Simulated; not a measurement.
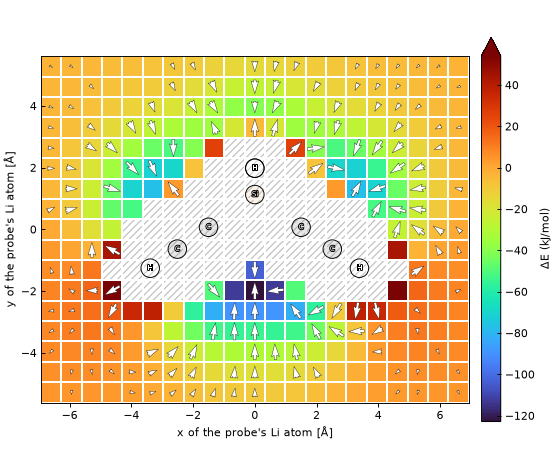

Energy landscape of C₄H₄Si with the probe Li+. 
- The probe is moved over the molecule's main plane.
- The first coordinate is: x of the probe's Li atom; the second: y of the probe's Li atom.
- Nothing is relaxed (molecule and probe rigid).
- The grid has 21 × 17 points; 153 points were computed and 130 follow by symmetry. At 74 points there is no value (left out of the scan, as a rule where atoms come close).
- All energies are given in kJ/mol relative to molecule and probe far apart, each relaxed in its own basis (no counterpoise correction).
- The restricted reference is unstable at some or all points, so the energies there are unreliable.
- Method: RHF-MP2, frozen core/def2-SVP.

Drawn: one coloured cell a grid point, arrows along the force (downhill), their lengths compressed, labelled circles for the molecule's atoms, projected on the plane, one colour for all values above the top of the scale, hatched blanks where no value was computed. 

Q: Describe this landscape.

A: The lowest grid point is at x of the probe's Li atom = 0.00 Å, y of the probe's Li atom = −1.98 Å [nearest 2 C at 2.54 Å], −123 kJ/mol from molecule and probe far apart, each relaxed in its own basis (no counterpoise correction). The highest grid point, x of the probe's Li atom = −4.62 Å, y of the probe's Li atom = −1.98 Å [nearest 1 H at 1.43 Å], lies 177 kJ/mol above the lowest.

The values on the grid:

```tsv
y of the probe's Li atom ↓, x of the probe's Li atom →	−6.60	−5.28	−3.96	−2.64	−1.32	0.00	1.32	2.64	3.96	5.28	6.60
4.62	−3	−6	−9	−13	−20	−27	−20	−13	−9	−6	−3
3.30	−4	−10	−21	−32	−35	−5	−35	−32	−21	−10	−4
1.98	−5	−19	−54	−69	–	–	–	−69	−54	−19	−5
0.66	−3	−24	−52	–	–	–	–	–	−52	−24	−3
−0.66	4	−2	–	–	–	–	–	–	–	−2	4
−1.98	9	16	–	–	−50	−123	−50	–	–	16	9
−3.30	8	11	5	−28	−53	−55	−53	−28	5	11	8
−4.62	6	7	3	−7	−15	−18	−15	−7	3	7	6
```

The table holds every second grid line.

Each point was launched as `dft run input.yaml --threads 1 --pin off --max-ram 2560MiB --backend cpu --events-out ev --progress --plain --runs-dir out`. Time for the 153 points that were run: 7.6 min on 1 thread of Intel(R) Xeon(R) 6975P-C (Granite Rapids), on a shared host.
